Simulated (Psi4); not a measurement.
## Si2H5Cl: polarizability calculation

System: Si2H5Cl.
Method: BP86/def2-SVP, RKS (Psi4 1.11).

The geometry comes from this level: PBE0-D4/def2-TZVP.

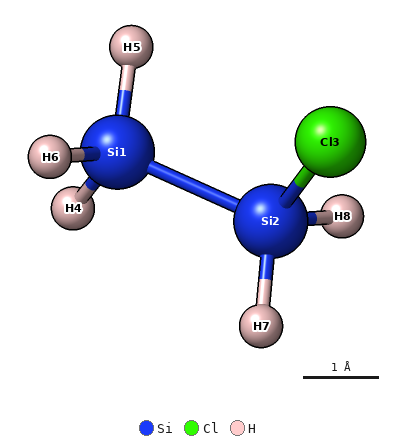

**Figure 1.** The structure as given in the input (ball-and-stick view, seen at a tilt; atoms are numbered from 1 in the order of the input).

**Input (calc.dat)**
```
memory 1.6 GB

molecule molecule1 {
  Si    -0.706500     0.881800    -0.390300
  Si     0.573400    -0.938800     0.325900
  Cl     2.431600    -0.252900     0.908000
  H     -2.053000     0.410100    -0.813000
  H     -0.034300     1.540700    -1.540000
  H     -0.854500     1.855700     0.722100
  H     -0.041800    -1.622800     1.491400
  H      0.777200    -1.930900    -0.759900
  symmetry c1
}

set basis def2-SVP
set reference rks
set puream true
set scf_type pk
set dft_radial_points 75
set dft_spherical_points 302

E, wfn = properties('bp86', properties=['dipole_polarizabilities'], return_wfn=True)
print_variables()
```

Run on 1 thread of Intel Xeon (Granite Rapids), 16 GiB of memory available, shared host.

Command:
```bash
psi4 -i calc.dat -o calc.out -n 1
```

**The program's output**
```
Psi4 1.11 release

   => Loading Basis Set <=

    Name: DEF2-SVP
    Role: ORBITAL
    Keyword: BASIS

         ---------------------------------------------------------
                                   SCF
                              RKS Reference
                        1 Threads,   1525 MiB Core
         ---------------------------------------------------------

  ==> Geometry <==

    Molecular point group: c1
    Full point group: C1

    Geometry (in Angstrom), charge = 0, multiplicity = 1:

       Center              X                  Y                   Z               Mass
    ------------   -----------------  -----------------  -----------------  -----------------
         SI          -1.530607536890     0.987920625157    -0.692957484296    27.976926534650
         SI          -0.250707536890    -0.832679374843     0.023242515704    27.976926534650
         CL           1.607492463110    -0.146779374843     0.605342515704    34.968852682000
         H           -2.877107536890     0.516220625157    -1.115657484296     1.007825032230
         H           -0.858407536890     1.646820625157    -1.842657484296     1.007825032230
         H           -1.678607536890     1.961820625157     0.419442515704     1.007825032230
         H           -0.865907536890    -1.516679374843     1.188742515704     1.007825032230
         H           -0.046907536890    -1.824779374843    -1.062557484296     1.007825032230

  Running in c1 symmetry.

  Rotational constants: A =      0.35916  B =      0.07559  C =      0.06531 [cm^-1]
  Rotational constants: A =  10767.33381  B =   2266.20699  C =   1957.86161 [MHz]
  Nuclear repulsion =  191.508261788930213

  Charge       = 0
  Multiplicity = 1
  Electrons    = 50
  Nalpha       = 25
  Nbeta        = 25

  ==> Algorithm <==

  SCF Algorithm Type is PK.
  DIIS enabled.
  MOM disabled.
  Fractional occupation disabled.
  Guess Type is SAD.
  Energy threshold   = 1.00e-06
  Density threshold  = 1.00e-06
  Integral threshold = 1.00e-12

  ==> Primary Basis <==

  Basis Set: DEF2-SVP
    Blend: DEF2-SVP
    Number of shells: 39
    Number of basis functions: 79
    Number of Cartesian functions: 82
    Spherical Harmonics?: true
    Max angular momentum: 2

  ==> DFT Potential <==

   => LibXC <=

    Version 7.1.2

   => Composite Functional: BP86 <=

    BP86 GGA Exchange-Correlation Functional

    Deriv               =              1
    GGA                 =           TRUE
    Meta                =          FALSE

    Exchange Hybrid     =          FALSE
    MP2 Hybrid          =          FALSE

   => Exchange Functionals <=

    1.0000     XC_GGA_X_B88

   => Correlation Functionals <=

    1.0000     XC_GGA_C_P86

   => LibXC Density Thresholds  <==

    XC_GGA_C_P86:  1.00E-15
    XC_GGA_X_B88:  1.00E-15

   => Molecular Quadrature <=

    Radial Scheme          =       TREUTLER
    Pruning Scheme         =           NONE
    Nuclear Scheme         =       TREUTLER

    Blocking Scheme        =         OCTREE
    BS radius alpha        =              1
    Pruning alpha          =              1
    Radial Points          =             75
    Spherical Points       =            302
    Total Points           =         171954
    Total Blocks           =           1356
    Max Points             =            256
    Max Functions          =             77
    Weights Tolerance      =       1.00E-15

  ==> Integral Setup <==

  Using in-core PK algorithm.
   Calculation information:
      Number of atoms:                   8
      Number of AO shells:              39
      Number of primitives:             79
      Number of atomic orbitals:        82
      Number of basis functions:        79

      Integral cutoff                 1.00e-12
      Number of threads:                 1

  Performing in-core PK
  Using 9988760 doubles for integral storage.
  We computed 265410 shell quartets total.
  Whereas there are 304590 unique shell quartets.

  ==> DiskJK: Disk-Based J/K Matrices <==

    J tasked:                  Yes
    K tasked:                   No
    wK tasked:                  No
    Memory [MiB]:              846
    Schwarz Cutoff:          1E-12

  Cached 100.0% of DFT collocation blocks in 0.291 [GiB].

  Minimum eigenvalue in the overlap matrix is 5.2030532277E-03.
  Reciprocal condition number of the overlap matrix is 1.1794257262E-03.
    Using symmetric orthogonalization.

  ==> Pre-Iterations <==

  SCF Guess: Superposition of Atomic Densities via on-the-fly atomic UHF (no occupation information).

   -------------------------
    Irrep   Nso     Nmo
   -------------------------
     A         79      79
   -------------------------
    Total      79      79
   -------------------------

  ==> Iterations <==

                        Total Energy        Delta E     RMS |[F,P]|

   @RKS iter SAD: -1041.69578189842196   -1.04170e+03   0.00000e+00
   @RKS iter   1: -1041.91131414809024   -2.15532e-01   4.00105e-03 DIIS/ADIIS
   @RKS iter   2: -1041.94690759344121   -3.55934e-02   3.13818e-03 DIIS/ADIIS
   @RKS iter   3: -1041.98804083980394   -4.11332e-02   7.89142e-04 DIIS/ADIIS
   @RKS iter   4: -1041.99062653247120   -2.58569e-03   1.74312e-04 DIIS/ADIIS
   @RKS iter   5: -1041.99074428512176   -1.17753e-04   3.43489e-05 DIIS
   @RKS iter   6: -1041.99074975319991   -5.46808e-06   7.62833e-06 DIIS
   @RKS iter   7: -1041.99075001752976   -2.64330e-07   1.52669e-06 DIIS
   @RKS iter   8: -1041.99075005749637   -3.99666e-08   2.76495e-07 DIIS
  Energy and wave function converged.

  ==> Post-Iterations <==

   Electrons on quadrature grid:
      Ntotal   =   50.0000068333 ; deviation = 6.833e-06

    Orbital Energies [Eh]
    ---------------------

    Doubly Occupied:

       1A   -100.694765     2A    -65.483548     3A    -65.452699
       4A     -9.180291     5A     -7.008455     6A     -7.000860
       7A     -7.000817     8A     -5.097848     9A     -5.070895
      10A     -3.514754    11A     -3.510632    12A     -3.510581
      13A     -3.485034    14A     -3.484735    15A     -3.484620
      16A     -0.753833    17A     -0.523085    18A     -0.465938
      19A     -0.357611    20A     -0.350307    21A     -0.325199
      22A     -0.320064    23A     -0.314526    24A     -0.276594
      25A     -0.258442

    Virtual:

      26A     -0.045641    27A     -0.020533    28A     -0.002019
      29A      0.028809    30A      0.032184    31A      0.044055
      32A      0.052685    33A      0.171723    34A      0.242499
      35A      0.253586    36A      0.257333    37A      0.269386
      38A      0.286980    39A      0.297240    40A      0.305640
      41A      0.314299    42A      0.433018    43A      0.440698
      44A      0.450482    45A      0.488798    46A      0.492505
      47A      0.515002    48A      0.529218    49A      0.533733
      50A      0.557577    51A      0.592549    52A      0.684195
      53A      0.699706    54A      0.733387    55A      0.741953
      56A      0.774797    57A      0.822265    58A      0.828486
      59A      0.861649    60A      0.892315    61A      0.923460
      62A      0.936095    63A      0.941954    64A      1.263085
      65A      1.296574    66A      1.376966    67A      1.426548
      68A      1.432990    69A      1.515275    70A      1.547659
      71A      1.576115    72A      1.638794    73A      1.649434
      74A      1.651034    75A      1.893723    76A      1.959876
      77A      2.071528    78A      2.104547    79A      2.134481

    Final Occupation by Irrep:
              A
    DOCC [    25 ]
    NA   [    25 ]
    NB   [    25 ]

  @RKS Final Energy: -1041.99075005749637

   => Energetics <=

    Nuclear Repulsion Energy =            191.5082617889302128
    One-Electron Energy =               -1822.0054900285174426
    Two-Electron Energy =                 660.5238673828113178
    DFT Exchange-Correlation Energy =     -72.0173892007205438
    Empirical Dispersion Energy =           0.0000000000000000
    VV10 Nonlocal Energy =                  0.0000000000000000
    Total Energy =                      -1041.9907500574963706

Computation Completed

Properties will be evaluated at   0.000000,   0.000000,   0.000000 [a0]

Properties computed using the BP86 density matrix

 Multipole Moments:

 ------------------------------------------------------------------------------------
     Multipole            Electronic (a.u.)      Nuclear  (a.u.)        Total (a.u.)
 ------------------------------------------------------------------------------------

 L = 1.  Multiply by 2.5417464519 to convert [e a0] to [Debye]
 Dipole X            :          6.9868390           -7.4416977           -0.4548588
 Dipole Y            :         -0.9589132            0.8721677           -0.0867455
 Dipole Z            :          2.6773229           -2.8305720           -0.1532491
 Magnitude           :                                                    0.4877567

 ------------------------------------------------------------------------------------

         ---------------------------------------------------------
                       CPSCF Linear Response Solver
         ---------------------------------------------------------

   ==> Requested Responses <==

    Dipole polarizabilities

   ==> Coupled-Perturbed RKS Solver <==

    Maxiter             =         100
    Convergence         =   1.000E-06
    Number of equations =           3
   -----------------------------------------------------
     Iter   Residual RMS      Max RMS  Remain  Time [s]
   -----------------------------------------------------
    Guess      2.935e+00    2.970e+00       3         1
        1      8.366e-01    1.004e+00       3         1
        2      2.387e-01    2.804e-01       3         2
        3      6.543e-02    7.236e-02       3         2
        4      1.608e-02    1.751e-02       3         3
        5      2.756e-03    3.409e-03       3         4
        6      4.748e-04    5.778e-04       3         4
        7      1.327e-04    1.723e-04       3         5
        8      2.193e-05    2.613e-05       3         5
        9      4.097e-06    4.873e-06       3         6
       10      8.874e-07    1.041e-06       1         6
       11      5.903e-07    1.493e-07       0         7
   -----------------------------------------------------

    Solver has converged.

   ==> Response Properties <==

    => Dipole polarizabilities <=

              X          Y          Z
    ----- ---------- ---------- ----------
      X     68.32713   -4.99382    6.23266
      Y     -4.99383   62.92803   -3.16892
      Z      6.23266   -3.16891   55.79653

	total time  =          9 seconds =       0.15 minutes

  Variable Map:
  ----------------------------------------------------------------------------
  "CURRENT ENERGY"              =>   -1041.990750057496
  "CURRENT REFERENCE ENERGY"    =>   -1041.990750057496
  "DD SOLVATION ENERGY"         =>       0.000000000000
  "DFT FUNCTIONAL TOTAL ENERGY" =>   -1041.990750057496
  "DFT TOTAL ENERGY"            =>   -1041.990750057496
  "DFT VV10 ENERGY"             =>       0.000000000000
  "DFT XC ENERGY"               =>     -72.017389200721
  "DIPOLE POLARIZABILITY XX"    =>      68.327126637603
  "DIPOLE POLARIZABILITY XY"    =>      -4.993820213185
  "DIPOLE POLARIZABILITY XZ"    =>       6.232659826488
  "DIPOLE POLARIZABILITY YX"    =>      -4.993834268450
  "DIPOLE POLARIZABILITY YY"    =>      62.928027449712
  "DIPOLE POLARIZABILITY YZ"    =>      -3.168924878281
  "DIPOLE POLARIZABILITY ZX"    =>       6.232663324414
  "DIPOLE POLARIZABILITY ZY"    =>      -3.168912964446
  "DIPOLE POLARIZABILITY ZZ"    =>      55.796525452990
  "GRID ELECTRONS ALPHA"        =>      25.000003416629
  "GRID ELECTRONS BETA"         =>      25.000003416629
  "GRID ELECTRONS TOTAL"        =>      50.000006833258
  "NUCLEAR REPULSION ENERGY"    =>     191.508261788930
  "ONE-ELECTRON ENERGY"         =>   -1822.005490028517
  "PCM POLARIZATION ENERGY"     =>       0.000000000000
  "PE ENERGY"                   =>       0.000000000000
  "SCF ITERATION ENERGY"        =>   -1041.990750057496
  "SCF ITERATIONS"              =>       8.000000000000
  "SCF TOTAL ENERGY"            =>   -1041.990750057496
  "TWO-ELECTRON ENERGY"         =>     660.523867382811
  "XC GRID RADIAL POINTS"       =>      75.000000000000
  "XC GRID SPHERICAL POINTS"    =>     302.000000000000
  "XC GRID TOTAL POINTS"        =>  171954.000000000000

  Array Variable Map:
  ----------------------------------------------------------------------------
  "BP86 DIPOLE"                 =>      -0.454858766654 ... -0.153249099183 1 by 3
  "SCF DIPOLE"                  =>      -0.454858766654 ... -0.153249099183 1 by 3
  "SCF TOTAL ENERGIES"          =>   -1041.695781898422 ... -1041.990750057496 1 by 9

    Psi4 run time: 0:00:08.97
```

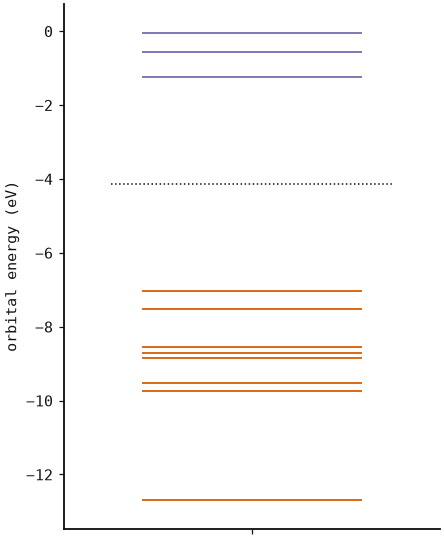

**Figure 2.** Orbital energies near the frontier; the dotted line parts filled from empty levels, and levels within 0.02 eV of each other stand side by side. Highest filled −7.03 eV, lowest empty −1.24 eV, 5.79 eV apart.

**Key numbers**

- outcome: converged
- total energy: −1041.990750 hartree
- basis functions: 79
- HOMO: −7.03 eV
- LUMO: −1.24 eV
- dipole moment: 1.24 D
- wall time: 9.9 s
- peak memory: 0.58 GiB
